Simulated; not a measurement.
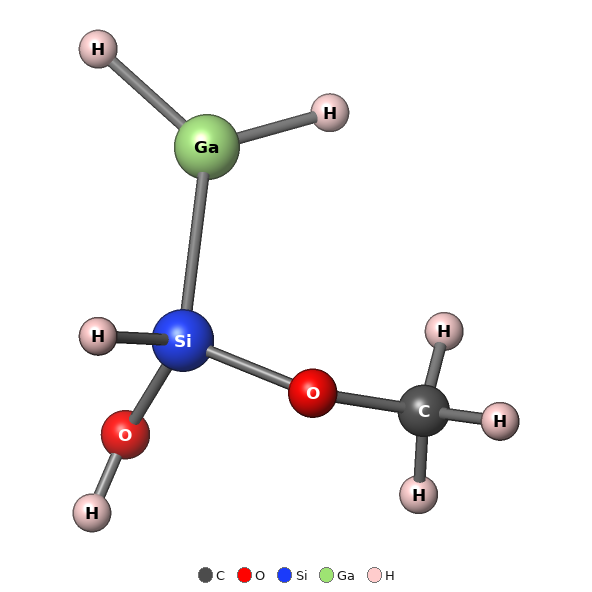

The structure as it stands in the input.

Input file:

```yaml
crystal:
  periodic: [false, false, false]
  atoms:
    - {symbol: C, position_ang: [-1.429786, 1.255292, 0.050484]}
    - {symbol: O, position_ang: [-0.354373, 0.966718, 0.914713]}
    - {symbol: Si, position_ang: [0.900732, -0.020939, 0.522213]}
    - {symbol: O, position_ang: [1.798238, 0.560065, -0.741060]}
    - {symbol: Ga, position_ang: [0.220319, -2.202688, -0.284771]}
    - {symbol: H, position_ang: [-2.236016, 1.695502, 0.639778]}
    - {symbol: H, position_ang: [-1.131688, 1.968799, -0.724038]}
    - {symbol: H, position_ang: [-1.810751, 0.352123, -0.441233]}
    - {symbol: H, position_ang: [1.711932, -0.014190, 1.770502]}
    - {symbol: H, position_ang: [2.331857, 1.342516, -0.586752]}
    - {symbol: H, position_ang: [-1.109055, -2.427958, -1.101646]}
    - {symbol: H, position_ang: [1.108590, -3.475252, -0.018210]}
basis:
  gaussian: {orbitals: def2-SVP}
hamiltonian: {xc: {name: revPBE}, dispersion: d3bj}
md: {timestep: 0.5 fs, n_steps: 30, ensemble: nvt_nose_hoover, temperature: 300, initial_velocities: maxwell_boltzmann, seed: 458}
```

Command:

```sh
dft run in.yaml --threads 2 --pin off --events-out ev --progress --plain --max-ram 32768MiB --backend cpu
```

What the program printed (its end):

```
mean field -65481.43487614 eV, -2406.3983467874 hartree, gradient 1.4e-5 eV, S^2 0.000000; 1 other end points of the search recorded, 0 dependent functions left out
the calculation of the forces begins
reference -65481.43493218 eV, -2406.3983488468 hartree; 37, 37 occupied and 90, 90 virtual orbitals, 1401 factors
md step    30: t =    15.00 fs  T =   173.2 K  F+E_penalty+E_count = -65481.99487751 eV  E_kin = 0.223868 eV  conserved = -65481.77200093 eV  (31 SCF iters)
Total energy: -65481.99493355 eV, -2406.4189285177 hartree
Atom 0 at    -1.436423     1.340827     0.023862 Å, force    -0.568172     0.450618     1.087390 eV/Å
Atom 1 at    -0.399122     0.970707     0.936854 Å, force     0.233404    -0.331782    -0.142524 eV/Å
Atom 2 at     0.923980    -0.048257     0.544744 Å, force    -0.757071     0.371973    -1.115377 eV/Å
Atom 3 at     1.812444     0.622708    -0.789530 Å, force    -0.200515    -0.203899     0.999682 eV/Å
Atom 4 at     0.230949    -2.222943    -0.285750 Å, force    -0.682209     0.304863    -0.015286 eV/Å
Atom 5 at    -2.233541     1.935224     0.608239 Å, force     1.004915    -0.309058    -0.666442 eV/Å
Atom 6 at    -1.020438     1.923722    -0.821488 Å, force    -0.183160     0.164232    -0.092076 eV/Å
Atom 7 at    -1.991898     0.469379    -0.365512 Å, force     0.071528    -0.354875    -0.253168 eV/Å
Atom 8 at     1.497634    -0.248811     1.902809 Å, force     0.543671     0.334035     0.161782 eV/Å
Atom 9 at     2.123077     1.542182    -0.652712 Å, force    -0.047443    -0.166501     0.043954 eV/Å
Atom 10 at    -1.246222    -2.498312    -0.840600 Å, force    -0.025222     0.226178    -0.096527 eV/Å
Atom 11 at     0.917094    -3.596440    -0.117271 Å, force     0.610272    -0.485785     0.088592 eV/Å
Dipole moment:     0.070365     0.360732    -0.058767 e Å
```

The calculation finished and met its thresholds.

The calculation behind this (12 atoms in its input) took 71 s of wall time on 2 threads of AMD EPYC 7R13. The host was shared, so the time is rough. The program was a development build.
